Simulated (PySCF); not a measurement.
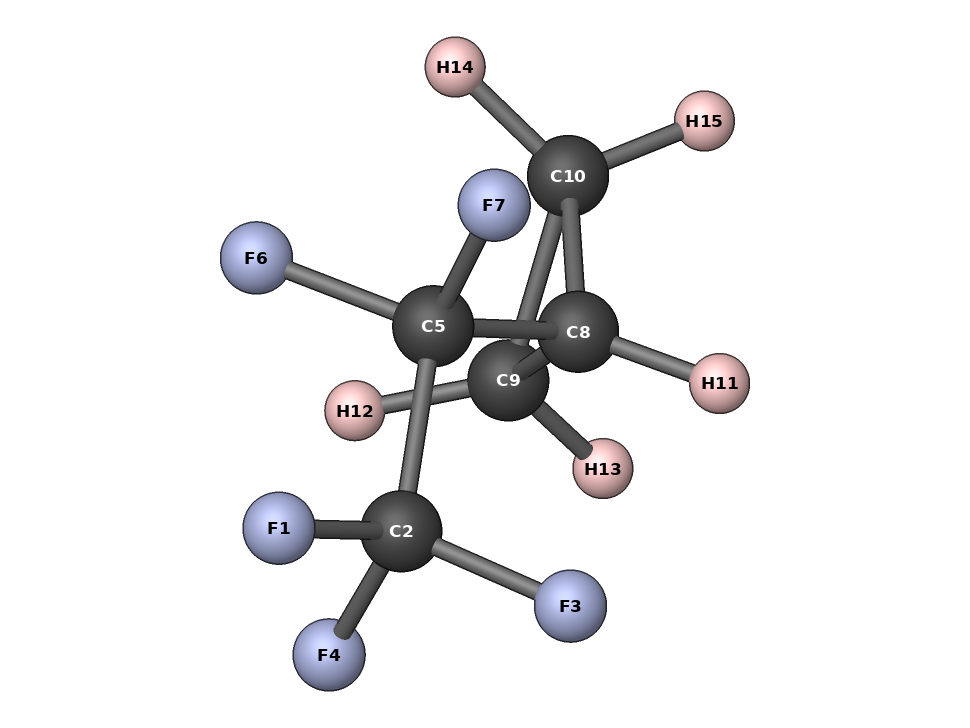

The questions are on isotropic NMR shieldings of the F atoms. Geometry: an end point of a reaction path computed with GFN2-xTB. Properties computed with GIAO PBE0/pcSseg-1 NMR shielding, non-relativistic, gas phase (PySCF 2.14.0).

Which F atom is the most shielded (lowest chemical shift)?

Answer. F6 (326.6 ppm).

Which F atom is the least shielded (highest chemical shift)?

Answer. F4 (266.5 ppm).

How wide is the range of F shifts?

Answer. 60.1 ppm.

Give the isotropic NMR shieldings of the F atoms atom by atom.

```tsv
atom	σ (ppm)
F1	277.1
F3	268.8
F4	266.5
F6	326.6
F7	302.7
```

Cost: the PBE0/pcSseg-1 NMR shielding run behind this (15 atoms in its input) took 17 s on one thread of AMD EPYC 9R45, with a peak memory of 0.93 GiB. The host was shared with other jobs, which can slow a run.
